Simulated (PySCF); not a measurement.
# C₇H₁₀OSSi (SMILES C/C=C/[SiH2]C#CC(=S)OC): what the fields show

```xyz
20

C    -2.9602    2.7458   -2.0626
C    -2.4980    1.3289   -2.1071
C    -2.0175    0.6523   -1.0713
Si   -1.4264   -1.1293   -1.1189
C     0.1865   -1.1462   -0.1989
C     1.2214   -1.1193    0.4298
C     2.4699   -1.0262    1.0752
S     3.6942   -0.1867    0.3710
O     2.5543   -1.6426    2.2484
C     3.7832   -1.5603    2.9375
H    -2.8401    3.1674   -1.0673
H    -2.3904    3.3463   -2.7716
H    -4.0101    2.8089   -2.3495
H    -2.5742    0.8531   -3.0774
H    -1.9543    1.1658   -0.1176
H    -2.3421   -2.0251   -0.4002
H    -1.1749   -1.5928   -2.4854
H     3.6485   -2.1132    3.8640
H     4.0358   -0.5170    3.1467
H     4.5893   -1.9987    2.3424
```

Geometry: GFN2-xTB.

These are results of PySCF, PBE0/pcSseg-1, SCF density, gas phase, non-relativistic, not measurements.

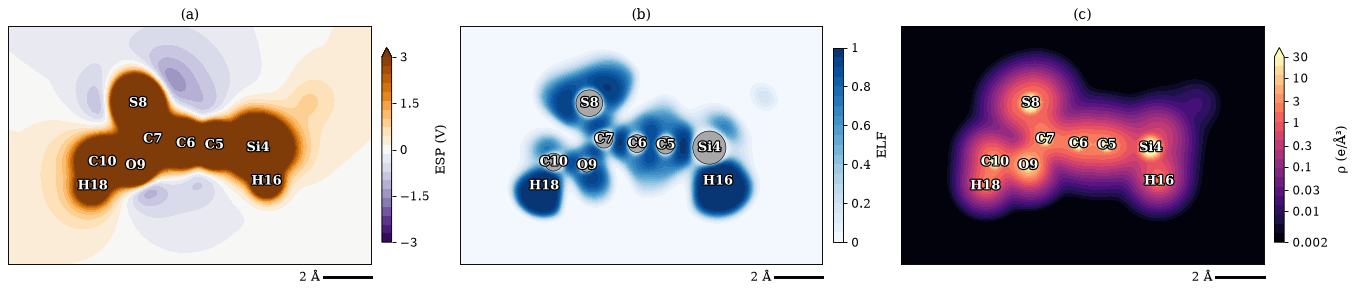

Figure 1. (a) molecular electrostatic potential; (b) electron localisation function; (c) electron density on the plane of atoms C7, O9 and C10. Grey discs cover the atomic cores in the ELF map.

Q: Interpret the plot.

A: The section cuts through Si, C, S, O and H sites. C–C (1.21 Å): ρ at the midpoint is about 2.7 e/Å³; the ELF peaks at about 0.85 between the atoms; a multiple bond. C–O (1.33 Å): ρ at the midpoint is about 2.5 e/Å³; the ELF peaks at about 0.90 between the atoms; a polar covalent bond. C–S (1.64 Å): the density is about 1.6 e/Å³ at the midpoint; the ELF peaks at about 0.90 between the atoms (localised, covalent bonding). C–Si (1.86 Å): the density is about 0.91 e/Å³ at the midpoint; the ELF peaks at about 0.95 between the atoms; a shared electron pair. C–H (1.09 Å): the density is about 2.1 e/Å³ at the midpoint; the ELF climbs to about 1 towards the hydrogen, as it does in any bond to H (a covalent bond by its length). The ELF also peaks beside O9 and S8, away from the bonds: lone-pair regions. In this plane, outside the dense part of the molecule, the potential is most negative (−1.5 V) near S8.

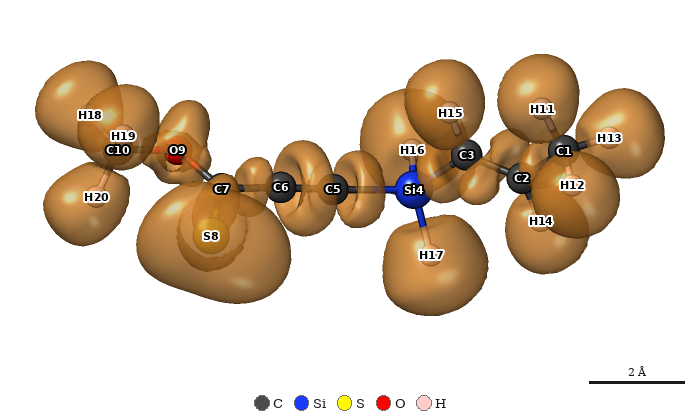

Figure 2. Isosurface of the ELF at 0.75 (orange), seen from one side. Only the valence region is drawn (cores and ρ < 0.01 e/Å³ removed).

Q: Where are the electrons localised?

A: At this value the surface marks out four regions between bonded C–C atoms (shared pairs), one region between bonded C–S atoms (shared pairs), two regions between bonded C–Si atoms (shared pairs), ten regions around hydrogen nuclei, one region on O in which the atom's valence shell and bonds are merged and one ring or bowl of non-bonding electrons around S.

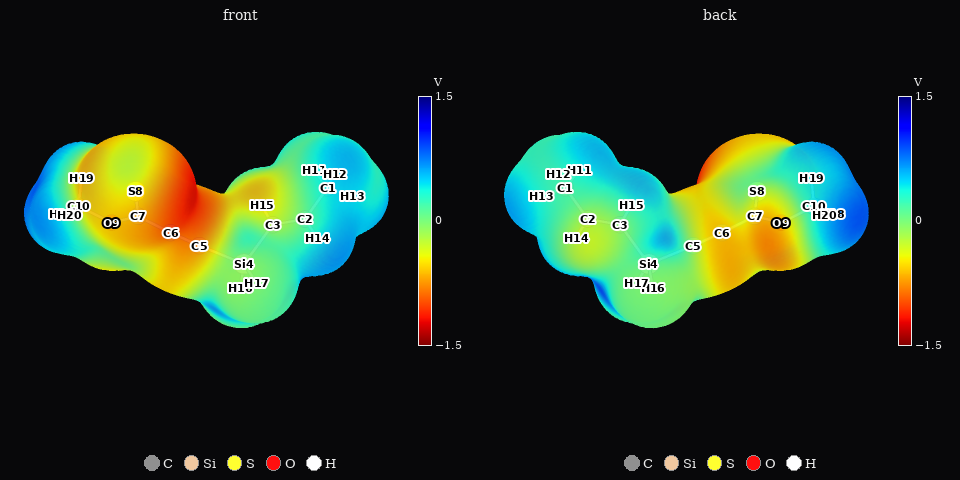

Figure 3. The electrostatic potential painted on the density surface at 0.001 e/bohr³, seen from the front and from behind; red is negative and blue positive.

Q: Where is the surface potential most negative and most positive?

A: The most negative region (about −1.2 V) lies over S8, the most positive (about +0.9 V) over Si4, C10 and H18.

Q: How polar is the molecule by this calculation?

A: Its dipole moment is 1.71 D.

Timing: the PBE0/pcSseg-1 NMR shielding run behind this (20 atoms in its input) took 88 s (wall time) on one thread of Arm Neoverse V1, with a peak memory of 1.1 GiB. The host was shared with other jobs.
